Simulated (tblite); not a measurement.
C$_{8}$H$_{11}$BO: geometry relaxation (part 1 of 4)

System: C$_{8}$H$_{11}$BO, SMILES c1coc(B2CCCC2)c1.
Method: GFN2-xTB geometry optimisation, gas phase (tblite 0.8.0).

It belongs to a series of runs on one base structure; here: constitutional isomer.

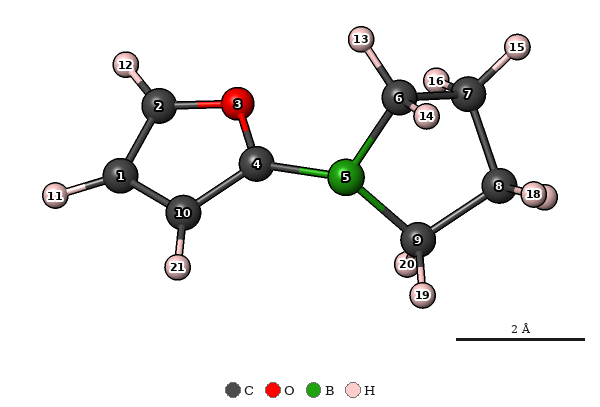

The structure as given in the input (ball-and-stick view, seen at a tilt; atoms are numbered from 1 in the order of the input).

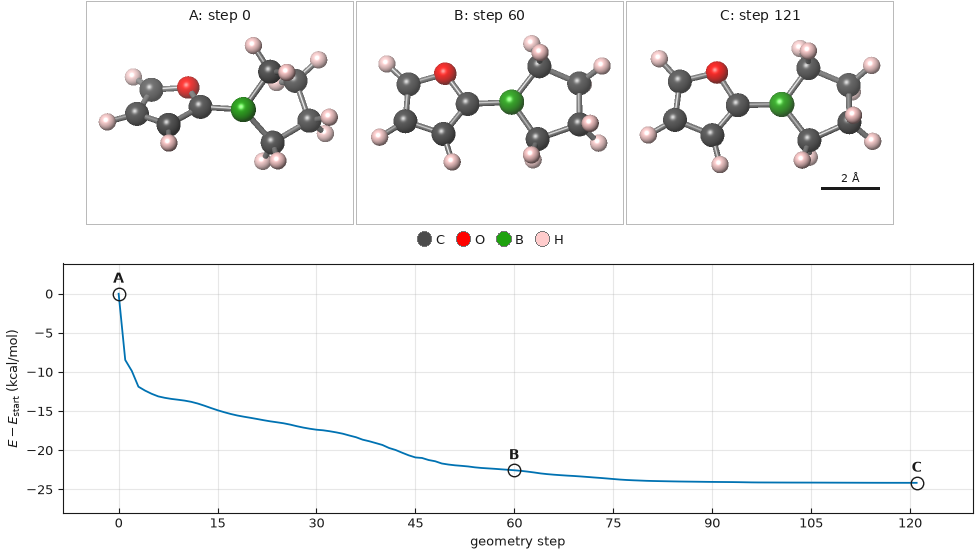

Frames of the relaxation (ball-and-stick view, seen at a tilt) above the curves, on which the letters mark them (steps are counted from 0).

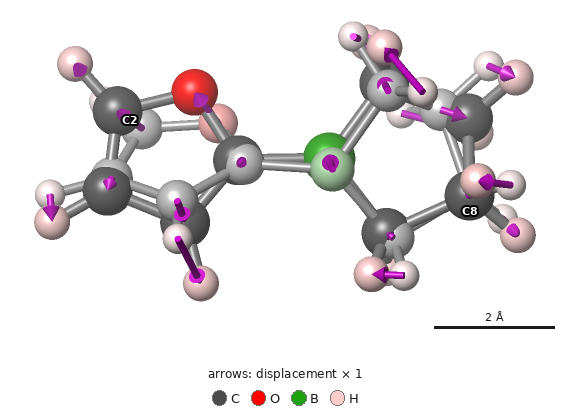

Start (faint) and end (solid) with the displacements as pink arrows, at true length (ball-and-stick view, seen at a tilt). The two geometries are laid on each other by the best rigid fit. The atom that moves furthest after the best rigid fit is H12 (1.73 Å). Largest moves by element: H 1.73 Å, C 1.03 Å, O 0.93 Å, B 0.65 Å. Among the contacts that change: O3–C4 1.293 → 1.365 Å, C2–O3 1.293 → 1.329 Å, C7–H16 1.128 → 1.092 Å, B5–C6 1.613 → 1.580 Å. Among the angles that change: O3–C2–H12 130.1° → 117.6°, H13–C6–H14 115.2° → 105.9°, C1–C2–H12 122.3° → 131.3°. Over 121 geometry steps the energy falls by 24.2 kcal/mol. Largest force component: 3.9 eV/Å at the start, 0.005 eV/Å at the end. (Atoms are counted from 1 in the order of the input.)

These pictures come from the run below.

The input
```
{"job": {"kind": "relax", "xc": "GFN2-xTB", "basis": "xTB"}, "charge": 0, "multiplicity": 1}
C      3.445400    -0.453700     0.320700
C      2.987600     0.737600     0.860300
O      1.722500     0.820600     0.606800
C      1.264200    -0.176800    -0.077400
B     -0.217400    -0.348500    -0.519200
C     -1.044000     0.894000    -1.131900
C     -1.972900     1.134700     0.037100
C     -2.550000    -0.258300     0.203200
C     -1.330500    -1.183400     0.230800
C      2.334700    -1.035500    -0.271000
H      4.453800    -0.823000     0.366800
H      3.634000     1.410600     1.410400
H     -0.396600     1.751800    -1.319000
H     -1.606600     0.533600    -2.003400
H     -2.719900     1.899600    -0.188800
H     -1.338400     1.407400     0.929100
H     -3.156700    -0.299800     1.116400
H     -3.214500    -0.452400    -0.673800
H     -1.540900    -2.112000    -0.348800
H     -1.055300    -1.474700     1.248500
H      2.292900    -1.954800    -0.797400
```

The first line tells a small driver script what to run in tblite; the rest is the geometry in Å.

Run as:
```bash
OMP_NUM_THREADS=1 python <driver script> task.json out
```

Output
```
step      E/eV     max force
  0    -761.47254    4.493
  1    -761.83938    0.881
  2    -761.90047    0.647
  3    -761.98747    0.631
  4    -762.00901    0.461
  5    -762.02677    0.262
  6    -762.04111    0.356
  7    -762.04914    0.271
  8    -762.05518    0.201
  9    -762.05966    0.200
 10    -762.06457    0.236
 11    -762.07130    0.282
 12    -762.08083    0.270
 13    -762.09271    0.324
 14    -762.10562    0.322
 15    -762.11788    0.351
 16    -762.12878    0.246
 17    -762.13869    0.280
 18    -762.14709    0.225
 19    -762.15383    0.247
 20    -762.16000    0.240
 21    -762.16649    0.256
 22    -762.17329    0.236
 23    -762.17945    0.190
 24    -762.18465    0.166
 25    -762.19009    0.195
 26    -762.19742    0.266
 27    -762.20621    0.247
 28    -762.21404    0.259
 29    -762.22048    0.191
 30    -762.22583    0.199
 31    -762.22902    0.250
 32    -762.23429    0.220
 33    -762.24061    0.134
 34    -762.24805    0.245
 35    -762.25810    0.308
 36    -762.26753    0.275
 37    -762.28101    0.294
 38    -762.28972    0.301
 39    -762.29996    0.303
 40    -762.31043    0.290
 41    -762.32706    0.223
 42    -762.33825    0.243
 43    -762.35349    0.297
 44    -762.36795    0.280
 45    -762.37946    0.251
 46    -762.38240    0.343
 47    -762.39375    0.254
 48    -762.40063    0.257
 49    -762.41299    0.189
 50    -762.41876    0.175
 51    -762.42306    0.155
 52    -762.42605    0.154
 53    -762.42941    0.129
 54    -762.43425    0.122
 55    -762.43771    0.103
 56    -762.44009    0.117
 57    -762.44245    0.111
 58    -762.44520    0.111
 59    -762.44784    0.126
 60    -762.45054    0.138
 61    -762.45371    0.161
 62    -762.45796    0.193
 63    -762.46271    0.186
 64    -762.46806    0.177
 65    -762.47194    0.152
 66    -762.47506    0.126
 67    -762.47771    0.113
 68    -762.48010    0.114
 69    -762.48217    0.123
 70    -762.48464    0.121
 71    -762.48738    0.129
 72    -762.49024    0.117
 73    -762.49290    0.132
 74    -762.49589    0.124
 75    -762.49901    0.128
 76    -762.50203    0.125
 77    -762.50427    0.097
 78    -762.50601    0.095
 79    -762.50746    0.099
 80    -762.50893    0.079
 81    -762.50993    0.068
 82    -762.51071    0.066
 83    -762.51141    0.065
 84    -762.51213    0.062
 85    -762.51275    0.059
 86    -762.51324    0.056
 87    -762.51367    0.057
 88    -762.51413    0.057
 89    -762.51461    0.057
 90    -762.51504    0.047
 91    -762.51537    0.042
 92    -762.51565    0.037
 93    -762.51598    0.038
 94    -762.51646    0.055
 95    -762.51709    0.056
 96    -762.51771    0.051
 97    -762.51803    0.038
 98    -762.51818    0.025
 99    -762.51827    0.023
100    -762.51842    0.029
101    -762.51854    0.027
102    -762.51866    0.021
103    -762.51872    0.019
104    -762.51877    0.016
105    -762.51881    0.021
106    -762.51890    0.023
107    -762.51901    0.025
108    -762.51914    0.022
109    -762.51925    0.032
110    -762.51935    0.031
111    -762.51946    0.026
112    -762.51958    0.021
113    -762.51969    0.023
114    -762.51979    0.024
115    -762.51987    0.020
116    -762.51993    0.014
117    -762.51998    0.016
118    -762.52002    0.016
119    -762.52006    0.020
120    -762.52011    0.015
121    -762.52013    0.006
```

Trajectory as extended XYZ (Å, eV, eV/Å), 39 of the 122 frames kept, from step=0 to step=121
```
21
Properties=species:S:1:pos:R:3:forces:R:3 step=0 energy=-761.47254
C     3.4454   -0.4537    0.3207    0.5920   0.5150   0.3350
C     2.9876    0.7376    0.8603    2.5700  -1.6800  -0.1530
O     1.7225    0.8206    0.6068   -1.8440   3.8910   1.2840
C     1.2642   -0.1768   -0.0774    0.0720  -2.5680  -1.1330
B    -0.2174   -0.3485   -0.5192   -0.2740   1.3430   0.6760
C    -1.0440    0.8940   -1.1319    1.4810  -0.4720  -0.2300
C    -1.9729    1.1347    0.0371    0.3540   0.1910   0.2800
C    -2.5500   -0.2583    0.2032   -0.9830   0.0940   0.3620
C    -1.3305   -1.1834    0.2308    0.0210  -1.0870  -0.7090
C     2.3347   -1.0355   -0.2710   -0.3510  -0.5400  -0.3460
H     4.4538   -0.8230    0.3668   -0.1320  -0.0260  -0.0680
H     3.6340    1.4106    1.4104   -0.9230   0.2320  -0.0630
H    -0.3966    1.7518   -1.3190   -0.3610   0.0510  -0.5190
H    -1.6066    0.5336   -2.0034    0.1540   0.6850   0.0360
H    -2.7199    1.8996   -0.1888    0.0800  -0.0240   0.2940
H    -1.3384    1.4074    0.9291   -0.8800  -0.0540  -0.7280
H    -3.1567   -0.2998    1.1164    0.0370  -0.3140  -0.1760
H    -3.2145   -0.4524   -0.6738    0.4440  -0.0730   0.6680
H    -1.5409   -2.1120   -0.3488    0.0170   0.3010   0.6130
H    -1.0553   -1.4747    1.2485   -0.1190  -0.0330  -0.2030
H     2.2929   -1.9548   -0.7974    0.0440  -0.4330  -0.2210
21
Properties=species:S:1:pos:R:3:forces:R:3 step=3 energy=-761.98747
C     3.4597   -0.4562    0.3181    0.2340  -0.2530  -0.0640
C     3.0162    0.7056    0.8571    0.3060   0.2850   0.1300
O     1.7122    0.8927    0.6161    0.0760  -0.3970  -0.2360
C     1.2735   -0.2071   -0.0764    0.0950  -0.1260   0.0200
B    -0.2283   -0.2915   -0.4663    0.3680  -0.2380   0.2870
C    -0.9846    0.8817   -1.1378   -0.3320   0.5360  -0.0330
C    -1.9630    1.1278    0.0240   -0.1120   0.0100  -0.1070
C    -2.5644   -0.2579    0.2195    0.0720  -0.0970   0.0690
C    -1.3395   -1.2018    0.2099    0.0350   0.0690   0.0940
C     2.3351   -1.0597   -0.2804   -0.2850   0.0630   0.0440
H     4.4645   -0.8330    0.3623   -0.0950  -0.0070  -0.0390
H     3.5839    1.4338    1.4134   -0.3540   0.0580  -0.0480
H    -0.4102    1.7682   -1.3629    0.0840   0.2240  -0.2680
H    -1.5875    0.5838   -1.9985    0.1950   0.1790  -0.1050
H    -2.7096    1.8981   -0.1712    0.0150  -0.0040  -0.0960
H    -1.3875    1.4111    0.9007   -0.0430   0.1260   0.2020
H    -3.1665   -0.3247    1.1227    0.0090  -0.1160   0.0730
H    -3.1989   -0.4608   -0.6394   -0.1760  -0.1540  -0.0270
H    -1.5474   -2.1238   -0.3247   -0.0740  -0.1510   0.0230
H    -1.0640   -1.4787    1.2280   -0.0340  -0.0770  -0.0030
H     2.2973   -1.9907   -0.8147    0.0170   0.0680   0.0840
21
Properties=species:S:1:pos:R:3:forces:R:3 step=6 energy=-762.04111
C     3.4674   -0.4679    0.3140    0.0720  -0.0150   0.0230
C     3.0326    0.7027    0.8509   -0.0340  -0.0170  -0.1130
O     1.7277    0.8777    0.6011   -0.0030   0.0520   0.0740
C     1.2800   -0.2166   -0.0693    0.0120  -0.1210  -0.0570
B    -0.2168   -0.2835   -0.4388   -0.1900   0.1000  -0.2840
C    -0.9830    0.9112   -1.1340    0.1150  -0.0230   0.0440
C    -1.9692    1.1292    0.0191   -0.0670   0.0860   0.1440
C    -2.5638   -0.2647    0.2242   -0.0400   0.0140  -0.0670
C    -1.3380   -1.2040    0.2103    0.0330  -0.0300   0.0130
C     2.3332   -1.0692   -0.2768    0.1340  -0.0460   0.0850
H     4.4680   -0.8422    0.3564    0.0500  -0.1000  -0.0500
H     3.5445    1.4552    1.4165   -0.0420   0.0610  -0.0050
H    -0.4073    1.7951   -1.3979   -0.0210   0.0660   0.0760
H    -1.5647    0.6141   -2.0095    0.1160   0.0270  -0.0350
H    -2.7100    1.8990   -0.1762   -0.1650   0.0380  -0.1180
H    -1.4086    1.4230    0.9078   -0.0520   0.0550   0.0920
H    -3.1668   -0.3425    1.1314    0.1230  -0.0200  -0.0240
H    -3.2094   -0.4781   -0.6287   -0.0750  -0.0960   0.0210
H    -1.5547   -2.1371   -0.3144    0.0260   0.0690   0.0150
H    -1.0693   -1.4883    1.2254    0.0070  -0.0610   0.1150
H     2.2993   -1.9963   -0.8118    0.0000  -0.0400   0.0500
21
Properties=species:S:1:pos:R:3:forces:R:3 step=10 energy=-762.06457
C     3.4817   -0.4734    0.3168   -0.0800   0.0020  -0.0110
C     3.0366    0.7040    0.8367   -0.0040  -0.0410   0.0290
O     1.7293    0.8679    0.5956   -0.0180  -0.0580  -0.1030
C     1.2833   -0.2328   -0.0743    0.0500  -0.0160  -0.0350
B    -0.2208   -0.2769   -0.4578    0.1550  -0.1030   0.1450
C    -0.9760    0.9302   -1.1253   -0.0630   0.0450   0.0500
C    -1.9831    1.1408    0.0239   -0.0380  -0.0350  -0.1190
C    -2.5649   -0.2654    0.2198    0.0320   0.0060   0.0370
C    -1.3335   -1.2013    0.2134    0.0250   0.0640  -0.0380
C     2.3452   -1.0824   -0.2649   -0.0460   0.0170  -0.0170
H     4.4798   -0.8632    0.3457   -0.0310   0.0260   0.0070
H     3.5198    1.4706    1.4119    0.0400  -0.0190  -0.0600
H    -0.4089    1.8194   -1.3933    0.0190   0.0420   0.1810
H    -1.5352    0.6347   -2.0165   -0.0070   0.0230   0.0180
H    -2.7352    1.9006   -0.1962   -0.0170  -0.0760  -0.0130
H    -1.4341    1.4389    0.9238   -0.1560   0.0290  -0.0850
H    -3.1482   -0.3539    1.1348    0.0000   0.0230   0.0560
H    -3.2245   -0.5006   -0.6192    0.0350   0.0140   0.0290
H    -1.5529   -2.1334   -0.3093    0.0290   0.0270  -0.0310
H    -1.0705   -1.4976    1.2339    0.0160   0.0900  -0.1070
H     2.3032   -2.0094   -0.7999    0.0570  -0.0620   0.0670
21
Properties=species:S:1:pos:R:3:forces:R:3 step=13 energy=-762.09271
C     3.4928   -0.4815    0.3203   -0.1550  -0.0530  -0.0300
C     3.0289    0.7008    0.8238    0.1610  -0.1590  -0.0480
O     1.7227    0.8530    0.5687    0.2040  -0.0390  -0.1030
C     1.2954   -0.2566   -0.0929   -0.0150  -0.0670  -0.0360
B    -0.2046   -0.2797   -0.4675   -0.0740   0.1280   0.1540
C    -0.9659    0.9516   -1.1009   -0.0350   0.0620   0.0590
C    -2.0140    1.1492    0.0045   -0.0950  -0.0770   0.1240
C    -2.5614   -0.2623    0.2206   -0.0640  -0.1350   0.0350
C    -1.3233   -1.1817    0.2062    0.0420  -0.1160  -0.0390
C     2.3596   -1.1076   -0.2548    0.0220  -0.0510  -0.0900
H     4.4911   -0.8888    0.3320   -0.2060   0.2230   0.1120
H     3.5024    1.4826    1.3854    0.0580  -0.0130  -0.0320
H    -0.4114    1.8591   -1.3217    0.1150   0.0430   0.0790
H    -1.4924    0.6686   -2.0149    0.0000   0.0160  -0.0400
H    -2.7855    1.8835   -0.2314   -0.0040  -0.0690  -0.1200
H    -1.5151    1.4696    0.9228   -0.0040   0.0820  -0.0530
H    -3.1159   -0.3611    1.1511   -0.0730   0.0740   0.0710
H    -3.2340   -0.5280   -0.5953   -0.0250   0.0370  -0.0600
H    -1.5385   -2.1146   -0.3123    0.0000  -0.0560  -0.1020
H    -1.0651   -1.4861    1.2218    0.0900   0.0860   0.0170
H     2.3253   -2.0530   -0.7660    0.0580   0.0830   0.1020
21
Properties=species:S:1:pos:R:3:forces:R:3 step=16 energy=-762.12878
C     3.4917   -0.5042    0.3197    0.0780  -0.0660   0.0030
C     3.0365    0.6835    0.8020   -0.0190   0.0980  -0.1090
O     1.7396    0.8308    0.5169   -0.0070   0.1420   0.0010
C     1.3101   -0.2918   -0.1214   -0.0650   0.1240  -0.0060
B    -0.1939   -0.2625   -0.4568   -0.1790   0.1540  -0.0690
C    -0.9573    0.9894   -1.0610    0.0090   0.0200   0.0360
C    -2.0657    1.1489   -0.0096    0.0200   0.0290   0.0600
C    -2.5651   -0.2761    0.2282   -0.0620  -0.0120  -0.0030
C    -1.3093   -1.1707    0.1925   -0.1060  -0.0790   0.0640
C     2.3747   -1.1450   -0.2534   -0.0870   0.0070   0.0060
H     4.4846   -0.8932    0.3325    0.1900   0.0030   0.1530
H     3.4895    1.4923    1.3432    0.1260  -0.0920  -0.0300
H    -0.4006    1.9142   -1.2135    0.0070  -0.0800   0.0030
H    -1.4323    0.7201   -2.0130    0.1100   0.1000   0.0750
H    -2.8528    1.8474   -0.2958   -0.0410  -0.1020  -0.1350
H    -1.6249    1.5231    0.9139    0.0710   0.0690   0.0690
H    -3.0860   -0.3614    1.1817   -0.0960  -0.0140  -0.0530
H    -3.2497   -0.5591   -0.5704   -0.0730  -0.0140  -0.0190
H    -1.5182   -2.1007   -0.3317    0.0390  -0.0970  -0.0510
H    -1.0431   -1.4592    1.2072    0.1020  -0.0710   0.0950
H     2.3635   -2.1089   -0.7115   -0.0160  -0.1190  -0.0910
```

The GFN2-xTB geometry optimisation behind this (21 atoms in its input) took 0.79 s of wall time on one thread of Arm Neoverse V2, with a peak memory of 0.18 GiB. The host was shared with other jobs, which can slow a run.
